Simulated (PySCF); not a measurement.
# C7H11Al: what the fields show

Input file:

```
{"job": {"kind": "nmr", "xc": "PBE0", "basis": "pcSseg-1"}, "charge": 0, "multiplicity": 1}
C      3.973615     0.188807    -0.218009
C      2.537420     0.168381    -0.045227
C      1.348329     0.149187     0.119859
C     -0.070464     0.141993     0.259912
C     -0.898852    -0.894657    -0.429068
C     -2.094223    -1.452403     0.297287
C     -0.956604     0.529067    -0.937705
Al    -2.447590     1.627085    -0.238184
H      4.447740    -0.497788     0.483478
H      4.356199     1.194096    -0.041203
H      4.230857    -0.111037    -1.233855
H     -0.423885     0.453090     1.246277
H     -0.367900    -1.619795    -1.038249
H     -2.800558    -1.894544    -0.405473
H     -2.605423    -0.639804     0.831141
H     -1.802320    -2.212931     1.021185
H     -0.383596     0.684404    -1.853515
H     -2.455586     1.979642     1.278007
H     -3.596962     2.216458    -1.088955
```

Launched as:

```sh
OMP_NUM_THREADS=1 python probes_run.py task.json out
```

Geometry: GFN2-xTB.

Computed with PySCF, PBE0/pcSseg-1, SCF density, gas phase, non-relativistic.

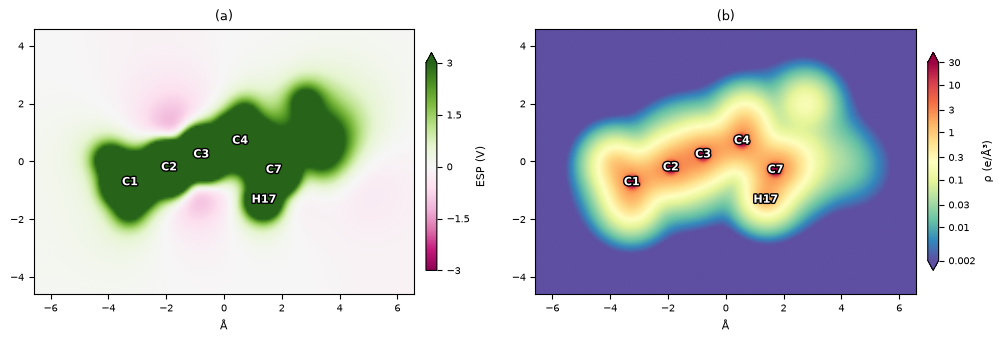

Figure 1. (a) molecular electrostatic potential; (b) electron density on the plane of atoms C3, C4 and C7.

What does the map show?

- The section cuts through C and H sites.
- C–C (1.20 Å): ρ at the midpoint is about 2.7 e/Å³.
- C–H (1.09 Å): ρ is about 2 e/Å³ halfway.
- In this plane, outside the dense part of the molecule, the potential is most negative (−1.1 V) near C3.

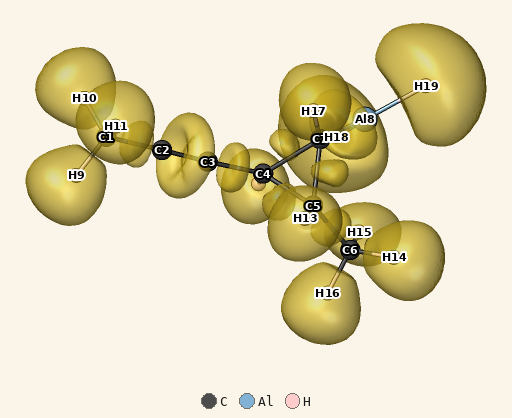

Figure 2. Isosurface of the electron localisation function at 0.8 (yellow), seen at a tilt. Only the valence region is drawn (cores and ρ < 0.01 e/Å³ removed).

What do the ELF domains correspond to?

The surface consists of one region between bonded Al–C atoms (shared pairs), seven regions between bonded C–C atoms (shared pairs) and eleven regions around hydrogen nuclei. Profiles from the grid: C–C (1.20 Å): the ELF peaks at about 0.85 between the atoms: a multiple bond. C–Al (1.98 Å): the ELF peaks at about 0.95 between the atoms (a polar covalent bond).

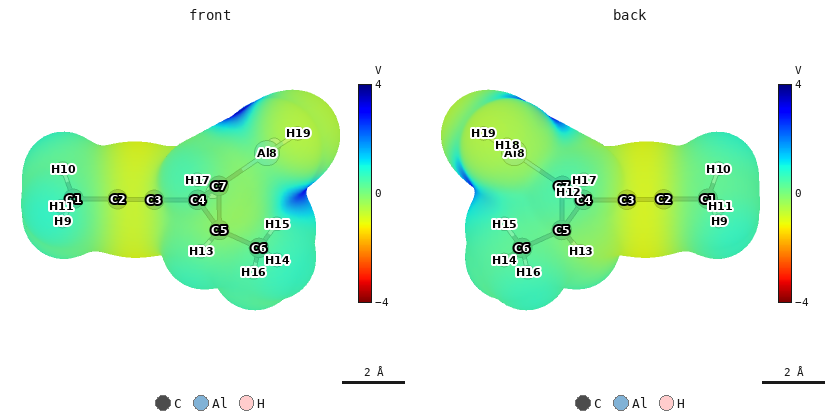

Figure 3. The molecular electrostatic potential painted on the density surface at 0.002 e/bohr³, seen from the front and from behind; the colour scale runs from red (negative) to blue (positive).

Which sites attract a positive test charge, and which a negative one?

A positive charge is drawn to the negative regions and a negative charge to the positive ones. The most negative region (about −1.0 V) lies over C2 and C3, the most positive (about +3.3 V) over Al8.

How polar is the molecule by this calculation?

Its dipole moment is 1.15 D.

Run time: the PBE0/pcSseg-1 NMR shielding run behind this (19 atoms in its input) needed 43 s of wall time on one thread of Arm Neoverse V1, with a peak memory of 0.79 GiB. The host was shared with other jobs.
